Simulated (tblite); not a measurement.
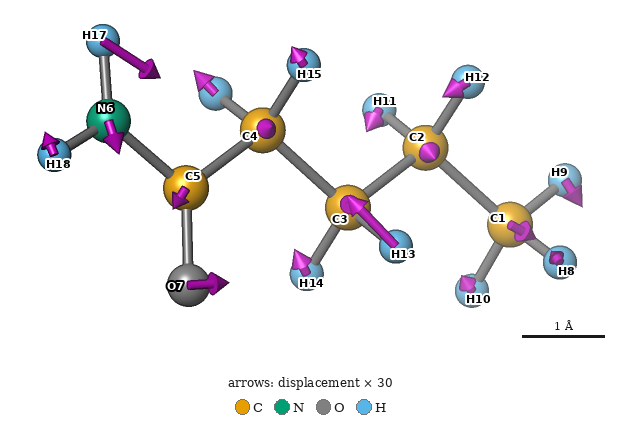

A relaxation of C5H11NO. The starting structure is drawn; purple arrows show the displacements, 30 times their true length. The two geometries are superimposed by the best rigid fit.

The picture is a ball-and-stick view, seen from a free direction.

These are results of tblite 0.8.0, GFN2-xTB geometry optimisation, gas phase, not measurements. 

Question: Atoms of which element are displaced furthest, and by how much?

Answer: Hydrogen: up to 0.031 Å, against 0.019 Å for oxygen.

Question: Describe the change and its energy.

Answer: An H atom moves most after the best rigid fit: 0.031 Å. Largest moves by element: H 0.031 Å, O 0.019 Å, N 0.015 Å, C 0.015 Å. Among the contacts that change: C–H 1.075 → 1.093 Å, C–C 1.542 → 1.526 Å, C–C 1.511 → 1.524 Å, C–H 1.105 → 1.093 Å. Bond angles that change, for instance: C–C–H 111.1° → 108.9°. Over 17 geometry steps the energy falls by 0.91 kcal/mol.
